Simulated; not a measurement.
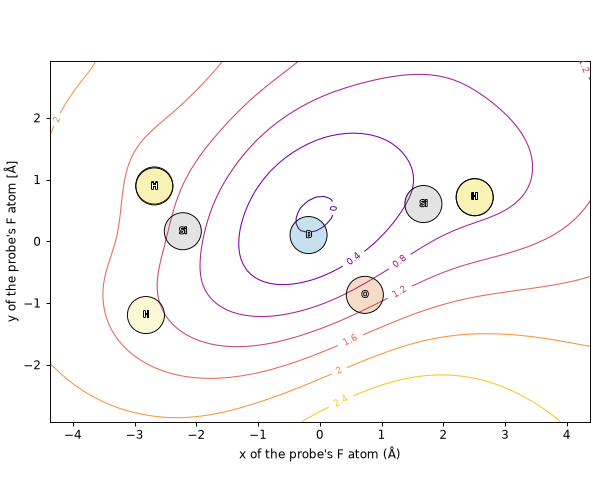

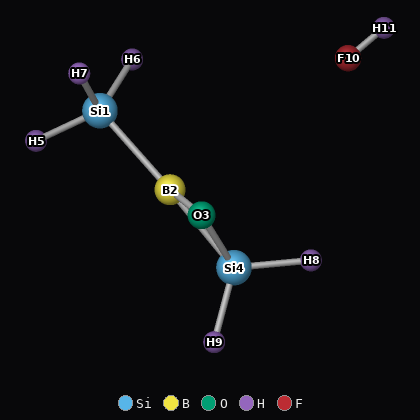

Energy landscape of BH₅OSi₂ (SMILES [SiH3]B1O[SiH2]1) with the probe HF. The probe is moved over a plane parallel to the molecule's main plane, 4.31 Å above it. The first coordinate is: x of the probe's F atom; the second: y of the probe's F atom. Nothing is relaxed (molecule and probe rigid, the probe upright with F nearest the plane). The grid has 13 × 9 points. Energies: kJ/mol, counted from the lowest grid point. Theory: RHF/def2-SVPD.

Drawn: contour lines labelled in kJ/mol, labelled circles for the molecule's atoms, projected on the plane. Between grid points the surface is interpolated. The second picture is the structure at the lowest point.

Question: Describe this landscape.

Answer: The lowest grid point is at x of the probe's F atom = 0.00 Å, y of the probe's F atom = 0.73 Å. It is the only kind of minimum in the scanned range. The highest grid point, x of the probe's F atom = 1.46 Å, y of the probe's F atom = −2.92 Å, lies 2.76 kJ/mol above the lowest. Fitted over the points near the minimum, the curvatures are about 0.0047 and 0.01 eV/Å² along the soft and the stiff direction.

Each point was launched as `dft run input.yaml --threads 1 --pin off --max-ram 2560MiB --backend cpu --events-out ev --progress --plain --runs-dir out`. Time for the 117 points that were run: 11 min on 1 thread of Arm Neoverse V2, with other jobs on the host.
